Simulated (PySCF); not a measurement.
## Run report: Si$_{2}$P$_{2}$NH$_{9}$, NMR shielding calculation

The run: NMR shielding calculation of Si$_{2}$P$_{2}$NH$_{9}$, SMILES [SiH3]N[SiH](P)P. Method and program: GIAO revPBE/pcSseg-1 NMR shielding, non-relativistic, gas phase (PySCF 2.14.0).

The geometry comes from this level: GFN2-xTB. Figures and captions count atoms from 1; the log counts them from 0 in places.

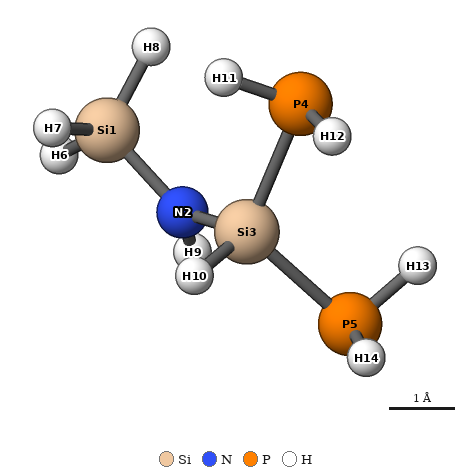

Fig. 1: The input geometry (ball-and-stick view, seen at a tilt; atoms are numbered from 1 in the order of the input). Bond lengths as drawn: H–N 1.01 Å, H–P 1.38 to 1.39 Å, H–Si 1.46 to 1.48 Å, N–Si 1.73 to 1.74 Å and P–Si 2.25 Å.

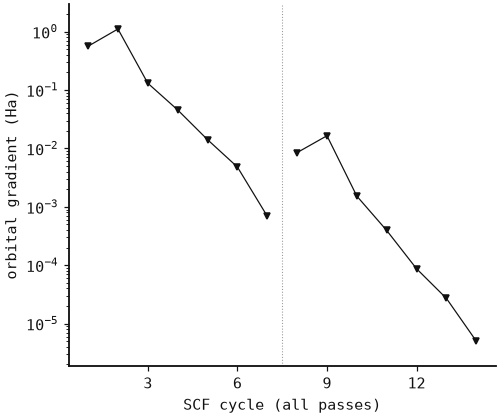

Fig. 2: Convergence of the self-consistent field: orbital gradient against the SCF cycle. The dotted line marks the change from a coarse to the final integration grid. The first 7 cycles use a coarse grid, the final grid takes over at cycle 8, and the field converges after 14 cycles in all.

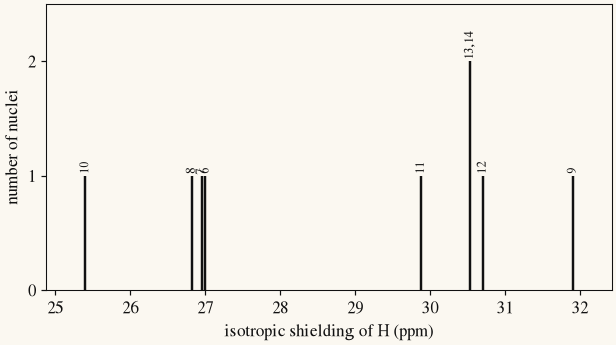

Fig. 3: Isotropic shieldings of the hydrogen nuclei in this fixed geometry, labelled by atom number; shielding grows to the right, so chemical shift grows to the left. The least shielded is H10 (25.4 ppm), the most shielded H9 (31.9 ppm).

These pictures come from the run below.

## Input
```
{"job": {"kind": "nmr", "xc": "revPBE", "basis": "pcSseg-1", "pop": false}, "charge": 0, "multiplicity": 1}
Si    -2.382630     0.240132     0.172167
N     -0.966120    -0.590432     0.735191
Si     0.668819    -0.034862     0.745334
P      1.078701     0.975042    -1.227373
P      1.921823    -1.876814     1.073725
H     -3.507097    -0.555826     0.655280
H     -2.353121     1.582768     0.754921
H     -2.364967     0.338060    -1.289178
H     -1.103368    -1.536061     1.051472
H      0.856905     0.872666     1.894547
H      0.383213     2.125579    -0.902225
H      2.288731     1.522383    -0.830995
H      2.489228    -1.876941    -0.186844
H      2.989207    -1.186166     1.611838
```

The first line tells a small driver script what to run in PySCF; the rest is the geometry in Å.

Launch command:
```bash
OMP_NUM_THREADS=1 python <driver script> task.json out
```

## What the program printed
```
coarse grid: 13144 points
cycle   1  E = -1321.4616167754  dE =  1.793e-01  |g| = 5.615e-01  |ddm| = 3.419e+00
cycle   2  E = -1321.2406731478  dE =  2.209e-01  |g| = 1.109e+00  |ddm| = 2.093e+00
cycle   3  E = -1321.5268660090  dE = -2.862e-01  |g| = 1.308e-01  |ddm| = 1.709e+00
cycle   4  E = -1321.5314925956  dE = -4.627e-03  |g| = 4.563e-02  |ddm| = 2.554e-01
cycle   5  E = -1321.5320300271  dE = -5.374e-04  |g| = 1.414e-02  |ddm| = 9.294e-02
cycle   6  E = -1321.5320964073  dE = -6.638e-05  |g| = 4.811e-03  |ddm| = 3.225e-02
cycle   7  E = -1321.5321040773  dE = -7.670e-06  |g| = 6.926e-04  |ddm| = 7.831e-03
final grid: 107048 points
cycle   8  E = -1321.5684013455  dE = -2.946e-05  |g| = 8.482e-03  |ddm| = 3.433e-02
cycle   9  E = -1321.5683540949  dE =  4.725e-05  |g| = 1.649e-02  |ddm| = 2.580e-02
cycle  10  E = -1321.5684156695  dE = -6.157e-05  |g| = 1.526e-03  |ddm| = 1.867e-02
cycle  11  E = -1321.5684161244  dE = -4.549e-07  |g| = 3.942e-04  |ddm| = 2.257e-03
cycle  12  E = -1321.5684161658  dE = -4.148e-08  |g| = 8.715e-05  |ddm| = 7.409e-04
cycle  13  E = -1321.5684161686  dE = -2.716e-09  |g| = 2.707e-05  |ddm| = 1.996e-04
cycle  14  E = -1321.5684161688  dE = -2.360e-10  |g| = 5.028e-06  |ddm| = 4.734e-05
converged SCF energy = -1321.5684161688

GIAO shielding tensors (ppm)
atom      isotropic    diamagn.    paramagn.     s11        s22        s33       span
  0 Si     399.210     880.563    -481.352    355.467    384.756    457.408    101.941
  1 N      250.825     323.570     -72.744    217.374    259.450    275.652     58.278
  2 Si     348.712     881.725    -533.013    299.934    341.199    405.002    105.068
  3 P      579.111     969.068    -389.957    525.369    596.373    615.592     90.223
  4 P      579.884     967.905    -388.022    532.545    590.126    616.981     84.436
  5 H       27.006      28.864      -1.858     23.345     25.088     32.585      9.240
  6 H       26.954      29.857      -2.903     23.751     25.128     31.982      8.232
  7 H       26.823      30.033      -3.210     22.810     25.846     31.812      9.003
  8 H       31.905      32.965      -1.060     22.148     30.918     42.649     20.501
  9 H       25.402      30.248      -4.846     22.282     23.679     30.246      7.964
 10 H       29.878      31.821      -1.943     24.399     27.948     37.287     12.887
 11 H       30.703      31.063      -0.360     25.721     27.985     38.403     12.682
 12 H       30.520      31.192      -0.672     25.312     29.007     37.240     11.929
 13 H       30.544      30.280       0.265     25.879     27.100     38.654     12.774
```

## Summary

- outcome: converged
- total energy: −1321.568416 hartree
- HOMO: −5.90 eV
- LUMO: −0.99 eV
- dipole moment: 0.59 D
- isotropic shielding, Si: 348.7 to 399.2 ppm
- isotropic shielding, N: 250.8 ppm
- isotropic shielding, P: 579.1 to 579.9 ppm
- isotropic shielding, H: 25.4 to 31.9 ppm
- hardware: 1 CPU thread, shared host
- wall time: 37 s
- peak memory: 0.66 GiB

## Remarks

Settings noted for this run: revPBE/pcSseg-1.

Hardware used: one thread of Arm Neoverse N1. The machine was shared with other jobs.
